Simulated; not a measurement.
# Single-point calculation of BSiH$_{5}$F (charge −1)

The run: single-point calculation of BSiH$_{5}$F, charge −1, SMILES [H][Si-]([H])([H])([H])[H].[B]F. Method and program: RPBE/6-311+G**, RKS, dispersion D3(BJ)-ATM.

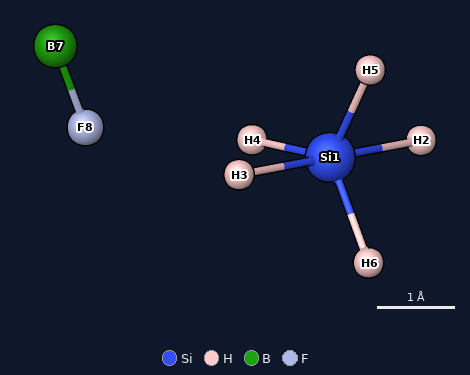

Figure 1. The structure as given in the input (ball-and-stick view, seen at a tilt; atoms are numbered from 1 in the order of the input). Bond lengths as drawn: B–F 1.24 Å and H–Si 1.49 to 1.64 Å.

Input:
```yaml
crystal:
  periodic: [false, false, false]
  atoms:
    - {symbol: Si, position_ang: [-0.000240, 0.000230, 0.001470]}
    - {symbol: H, position_ang: [-0.019890, -0.007790, 1.639910]}
    - {symbol: H, position_ang: [0.021790, 0.007860, -1.642440]}
    - {symbol: H, position_ang: [1.490630, 0.011850, 0.019200]}
    - {symbol: H, position_ang: [-0.757550, 1.285100, -0.002620]}
    - {symbol: H, position_ang: [-0.734730, -1.297250, -0.015520]}
    - {symbol: B, position_ang: [2.004930, 1.641080, -3.069750]}
    - {symbol: F, position_ang: [1.932130, 0.493820, -2.593310]}
basis:
  gaussian:
    orbitals: 6-311+G_st__st_.json
total_charge: -1
magnetization:
  spin_polarized: false
hamiltonian:
  xc: {name: RPBE}
  dispersion: d3bjatm
```

Run on 1 thread of Intel Xeon @ 2.70GHz, 189 GiB of memory available, shared host.

Launched with:
```bash
dft run input.yaml --threads 1 --pin off --max-ram 2610MiB --events-out events.jsonl --progress --plain --runs-dir runs
```

Output:
```
Functional definition: RPBE
  name "RPBE"
  parameter kappa = 0.804
  parameter beta = 0.06672455060314922
  exchange = rpbe_x(kappa = kappa, mu = beta*pi^2/3)
  correlation = pbe_c(beta = beta)
856 factors; their error is unknown
mean field evaluation 1: about -11343.9060 eV, gradient 5.4e1 eV
mean field evaluation 2: about -11313.5022 eV, gradient 1.1e2 eV
mean field evaluation 4: about -11333.6817 eV, gradient 4.5e1 eV
mean field evaluation 8: about -11350.0207 eV, gradient 1.7e-1 eV
mean field evaluation 16: about -11350.0142 eV, gradient 1.8e-4 eV
mean field -11350.01417326 eV, -417.1053275514 hartree, gradient 5.5e-5 eV, S^2 0.000000; 0 other end points of the search recorded, 0 dependent functions left out
reference -11350.01423868 eV, -417.1053299557 hartree; 17, 17 occupied and 88, 88 virtual orbitals, 856 factors
Total energy: -11350.59905063 eV, -417.1268213984 hartree
```

Results in brief:

```json
{"quantity": "outcome", "value": "converged"}
{"quantity": "total energy", "value": "−417.126821 hartree"}
{"quantity": "SCF energy", "value": "−417.105330 hartree"}
{"quantity": "dispersion energy", "value": "−0.021491 hartree"}
{"quantity": "basis functions", "value": "105"}
{"quantity": "SCF solution under orbital rotations", "value": "stable"}
{"quantity": "wall time", "value": "2.1 s"}
{"quantity": "peak memory", "value": "0.12 GiB"}
```
